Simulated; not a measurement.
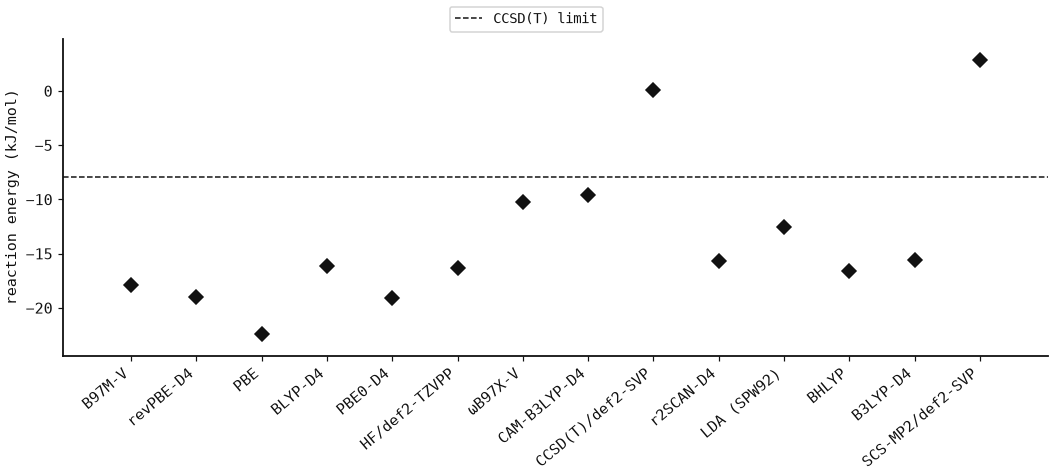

Electronic reaction energy of C₂H₆FGeN (C[N](C)[Ge][F]) [singlet] + CH₄S (CS) → CH₃FGeS (C[S][Ge][F]) [singlet] + C₂H₇N (CNC) (SMILES in brackets) at several levels (functionals in def2-TZVPP unless a basis is named), isolated molecules at PBE0-D4 triple-zeta geometries, minima by their frequencies, no zero-point or thermal terms. The line is frozen-core CCSD(T) at the basis limit (MP2 extrapolated from triple and quadruple zeta, plus CCSD(T) less MP2 in a smaller set). No dispersion term is added to PBE and BHLYP. The distance of CCSD(T)/def2-SVP and SCS-MP2/def2-SVP to the limit includes basis error.

What range do the values span, the line included?

From −22.4 kJ/mol (PBE) to 2.8 kJ/mol (SCS-MP2/def2-SVP).

Give the values.

```tsv
level	kJ/mol	less CCSD(T) limit
B97M-V	−17.9	−9.9
revPBE-D4	−19.0	−11.1
PBE	−22.4	−14.5
BLYP-D4	−16.2	−8.2
PBE0-D4	−19.1	−11.1
HF/def2-TZVPP	−16.3	−8.4
ωB97X-V	−10.2	−2.3
CAM-B3LYP-D4	−9.6	−1.6
CCSD(T)/def2-SVP	0.1	8.0
r2SCAN-D4	−15.7	−7.7
LDA (SPW92)	−12.6	−4.6
BHLYP	−16.6	−8.7
B3LYP-D4	−15.6	−7.7
SCS-MP2/def2-SVP	2.8	10.7
CCSD(T) limit	−7.9	0.0
```

Note: no scalar relativity up to krypton; outer-core shells are correlated without core-valence functions, which makes the correlated values less sure; one conformer of each flexible molecule.
